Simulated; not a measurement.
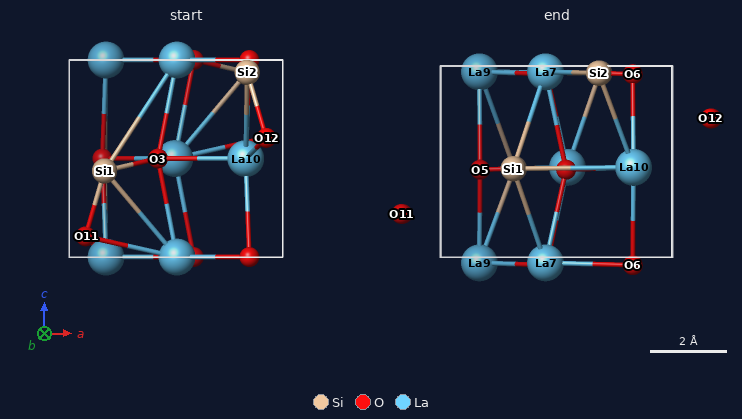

The structure of solid La₂SiO₃ (a generated structure, set up in Cmc2_1) before (left) and after (right) a relaxation, at one scale.

A ball-and-stick model of the cell of the calculation, seen along the b axis.

The start is a swapped structure.

Level of theory: DFT, PAW plane waves, PBE. (plane-wave cutoff 420 eV; k-point mesh 4 × 4 × 5; occupations gaussian; smearing width 0.064 eV; no spin polarisation; cell and atoms relaxed; at most 60 steps)

**Describe what moved and what it gained.**

The relaxation stopped without meeting its thresholds, so the last structure isn't shown to be converged. After 51 accepted moves (59 points after the start) the energy has fallen by 481 meV per atom. The largest force component goes from 1.3 to 0.05 eV/Å. Pressure: 1.39 GPa at the start and 0.26 GPa at the end. The line search rejected the trial steps at points 15, 24, 27, 31, 36, 42, 54 of the run. The SCF was repeated once at an unchanged geometry on a basis and grid sized afresh for the cell, which shifted the energy by 12.4 meV per atom at most. The largest moves relative to the cell, 1.85 Å, are those of O atoms. By element the largest moves are O 1.85 Å, Si 1.07 Å, La 0.38 Å. Cell: a 6.571 → 7.123 Å (+8.4 %), b 6.573 → 7.182 Å (+9.3 %), c 5.251 → 5.090 Å (−3.1 %), γ 120.0° → 119.7°. Volume +15.1 %. Among the contacts that change: O–Si 1.839 → 3.647 Å, La–O 3.917 → 2.406 Å, La–O 2.615 → 4.061 Å, La–Si 3.833 → 4.803 Å. New bonds form: La–O (3.92 → 2.41 Å). Bonds break: La–O (2.62 → 4.06 Å), O–Si (1.71 → 2.34 Å). Bond angles that change, for instance: La–Si–La 140.5° → 178.4°, La–O–La 100.0° → 131.6°, Si–La–O 124.7° → 154.7°. The space group stays Cmc2_1 (No. 36).

The run behind this (12 atoms in its input) lasted 40 min of wall time on 2 threads of Arm Neoverse N1, with a peak memory of 0.71 GiB. Launch command: `dft run input.yaml --threads 2 --pin off --max-ram 2560MiB --backend cpu --events-out ev --progress --plain --runs-dir out`. The host was shared with other jobs. The program was a development build.
